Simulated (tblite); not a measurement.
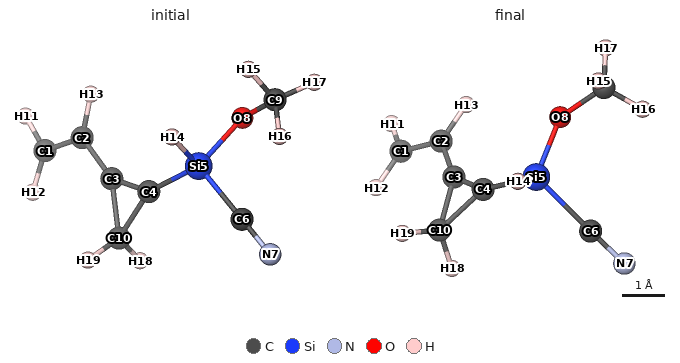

The structure of C₇H₉NOSi before (left) and after (right) a relaxation, at one scale.

Style: ball-and-stick. Shown from a free direction.

Level of theory: GFN2-xTB geometry optimisation, gas phase in tblite. 

Q: Describe what moved and what it gained.

A: H17 moves most after the best rigid fit: 1.46 Å. By element the largest moves are H 1.46 Å, N 1.22 Å, O 0.79 Å, C 0.71 Å, Si 0.37 Å. Near-neighbour distances that change, for instance: Si5–O8 1.741 → 1.619 Å, Si5–C6 1.798 → 1.879 Å, C2–C3 1.472 → 1.416 Å, C10–H18 1.114 → 1.085 Å. Bond angles that change, for instance: Si5–O8–C9 104.1° → 130.6°, O8–Si5–H14 104.9° → 113.5°, Si5–C4–C10 150.6° → 142.5°. Among other motions, torsion angles change about C4–Si5 by about 55°, O8–C9 by about 25°. After 194 geometry steps the energy has fallen by 95.3 kJ/mol.

Run time: the GFN2-xTB geometry optimisation behind this (19 atoms in its input) needed 1.8 s of wall time on one thread of Arm Neoverse V1, with a peak memory of 0.18 GiB. The host was shared with other jobs.
